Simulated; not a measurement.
System: CaGe2N3, space group C2/m (No. 12), 6 atoms in the cell.

```yaml
crystal:
  lattice:
    - [2.98133, -4.40421, 0.12332]
    - [2.98133, 4.40421, 0.12332]
    - [-0.24286, 0.00000, 3.55035]
  atoms:
    - { symbol: Ca, position: [0.00000, 0.00000, 0.00000] }
    - { symbol: Ge, position: [0.36017, 0.63983, 0.00000] }
    - { symbol: Ge, position: [0.63983, 0.36017, 0.00000] }
    - { symbol: N, position: [0.50000, 0.50000, 0.50000] }
    - { symbol: N, position: [0.00000, 0.50000, 0.00000] }
    - { symbol: N, position: [0.50000, 0.00000, 0.00000] }
```

Computed with an electronic-structure code: DFT PBE, scalar-relativistic, plane waves, PAW, no spin polarisation, 8×8×10 k mesh.

Predict the main features of the band structure. The path is Γ–Y–M–A–Γ|L2–Γ–V2.

A metal: 2 bands cross the Fermi level along this path. Bands cross the Fermi level on every line of the path. At M the nearest levels lie 1.08 eV below and 1.69 eV above the Fermi level.

The structure is an invented one, so it need not be a known or stable phase. The electron count is odd and the run has no spin polarisation, so a magnetic state may lie lower.

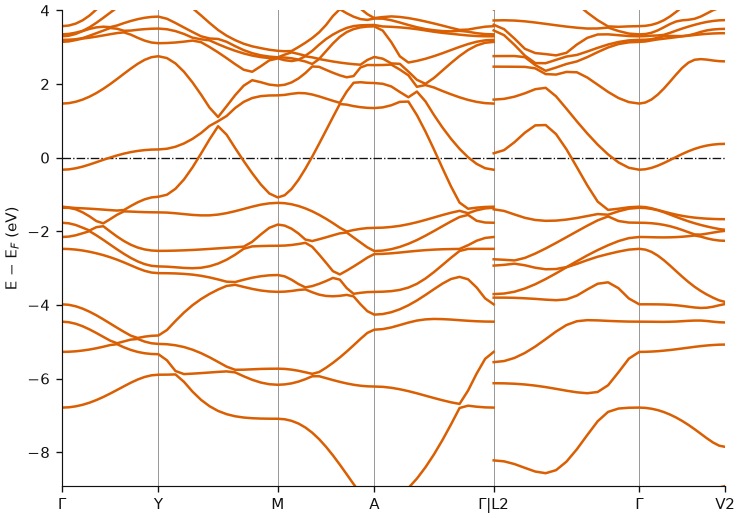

Band structure. Energies are counted from the Fermi level.

Timing: the PBE single point behind this (6 atoms in its input) needed 3 min of wall time on one thread of Arm Neoverse V1, with a peak memory of 1 GiB. The command was `dft run input.yaml --threads 1 --pin off --max-ram 2560MiB --backend cpu --events-out ev --progress --plain --runs-dir out`. The host was shared, so the time is rough. The program was a development build.
